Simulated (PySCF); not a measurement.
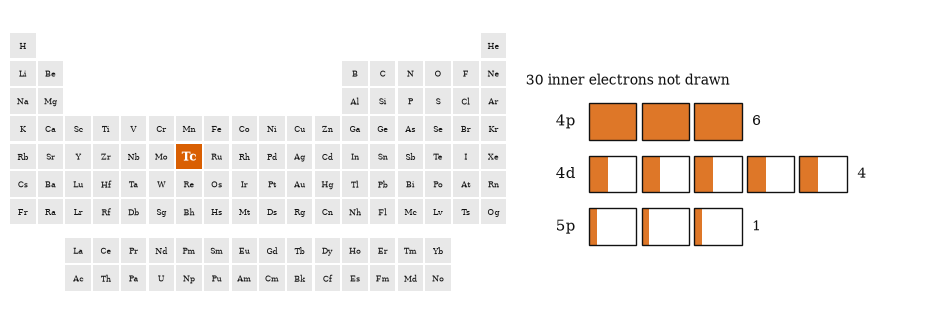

Fig. 1: Left, the place of technetium in the periodic table; right, the outer shells of the nominal configuration: a box for each of the 2l + 1 orbitals, shaded by the share of the shell that is filled, with the electron count at the right.

Tc²⁺: atomic calculation

- system: Tc²⁺, configuration 1s2 2s2 2p6 3s2 3p6 3d10 4s2 4p6 4d4 5p1, multiplicity 6.
- method: unrestricted HF, aug-cc-pVTZ-PP with ECP28, scalar-relativistic core potential (PySCF)

Results in brief:

| quantity | value |
| --- | --- |
| outcome | converged |
| total energy (valence electrons, under a core potential) | −78.711209 hartree |
| ⟨S²⟩ | 8.752 |
| ⟨L²⟩ | 8.03 |
| SCF iterations | 6 |
| hardware | 1 CPU thread, shared host |
| CPU time | 23 s (integrals apart) |

Remarks:

The driver held the occupations shell by shell, and empty d levels lie below the filled 5p. This is not the ground configuration of the species. ⟨L²⟩ departs from that of the intended term, so the determinant mixes terms. Caveats: unstable response matrix: no polarizability.

Input file:
```python
from pyscf import gto, scf, dft, mp, cc
mol = gto.M(atom="Tc 0 0 0", charge=2, spin=5, symmetry="D2h",
            basis="aug-cc-pVTZ-PP",
            ecp="aug-cc-pVTZ-PP")
mf = scf.UHF(mol)
mf.irrep_nelec = {'Ag': (2, 1), 'B1g': (1, 0), 'B2g': (1, 0), 'B3g': (1, 0), 'B1u': (2, 1), 'B2u': (1, 1), 'B3u': (1, 1)}
mf.kernel()
```

The script is an equivalent of what the driver set up; the driver started from orbitals of its own, so the log can be shorter than this script's would be, and it computed the properties (radii, ⟨L²⟩, response) afterwards. It held the occupations shell by shell, which the script's counts by irreducible representation don't always enforce.

The program's output (extracts):
```
damping factor = 0
level_shift factor = 0
DIIS = <class 'pyscf.scf.diis.CDIIS'>
diis_start_cycle = 1
diis_space = 10
diis_damp = 0
SCF conv_tol = 1e-09
SCF conv_tol_grad = None
number electrons alpha = 9  beta = 4
cycle= 1 E= -78.7109987306348  delta_E= -0.0047  |g|= 0.0264  |ddm|= 0.0397
cycle= 2 E= -78.7111968636866  delta_E= -0.000198  |g|= 0.00607  |ddm|= 0.00873
cycle= 3 E= -78.7112087057104  delta_E= -1.18e-05  |g|= 0.000456  |ddm|= 0.00457
cycle= 4 E= -78.711208816392  delta_E= -1.11e-07  |g|= 6.16e-05  |ddm|= 0.00182
cycle= 5 E= -78.7112088190508  delta_E= -2.66e-09  |g|= 1.34e-05  |ddm|= 0.000371
cycle= 6 E= -78.7112088193059  delta_E= -2.55e-10  |g|= 2.03e-06  |ddm|= 0.000162
converged SCF energy = -78.7112088193059  <S^2> = 8.7524388  2S+1 = 6.0008129
```

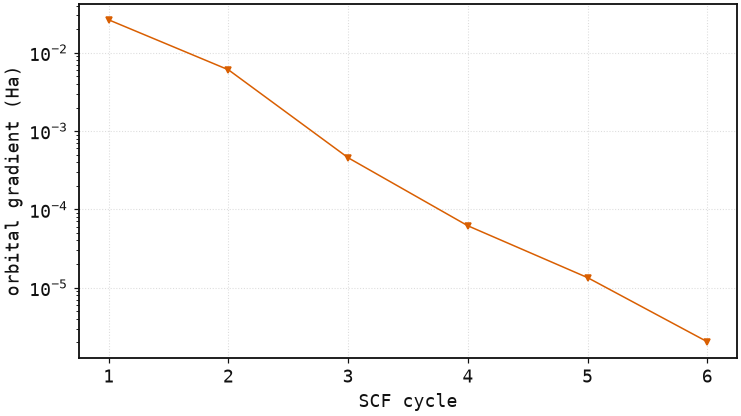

Fig. 2: Convergence: orbital gradient against the SCF cycle. The residual falls at every step. It goes from 0.026 to 2.0×10⁻⁶ in 6 steps.

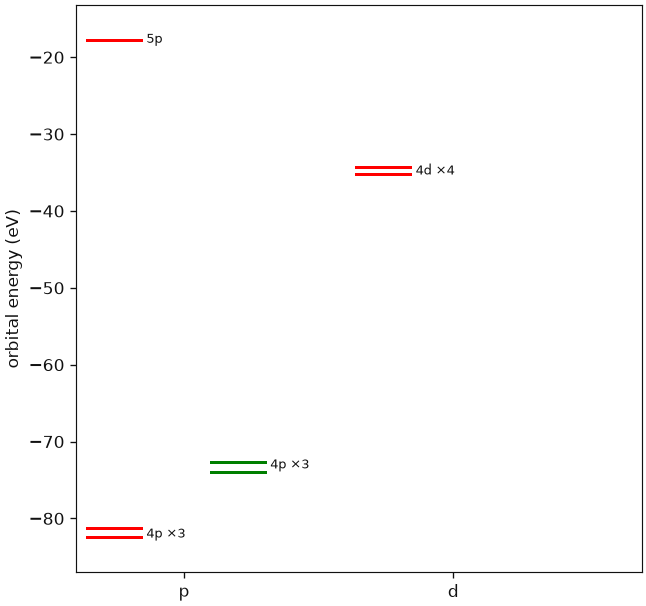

Fig. 3: Orbital energies of the mean field, from the top down to −82.5 eV, by angular momentum, α spin at the left of each column and β at the right; ×n counts the orbitals under one label. Empty levels that the record names by l alone aren't drawn. The highest filled orbital is 5p α at −17.7 eV, the lowest empty one d α at −19.6 eV.

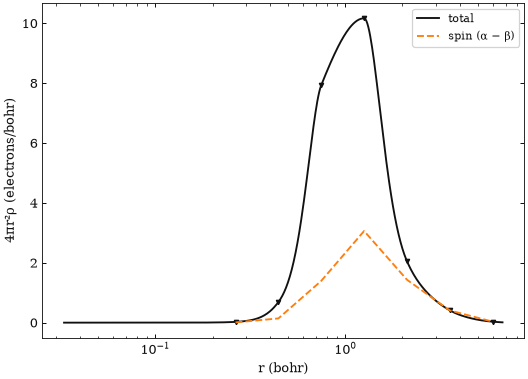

Fig. 4: Spherically averaged radial density 4πr²ρ of the mean field (valence electrons alone, under a core potential) and its spin part; markers are the stored points, which are sparse, and the line is a monotone interpolation between them. The largest stored value is 10.2 electrons/bohr at r = 1.3 bohr. Root-mean-square radii of the shells: 4s 1.13, 4p 1.25, 4d 1.65, 5p 3.54 bohr.
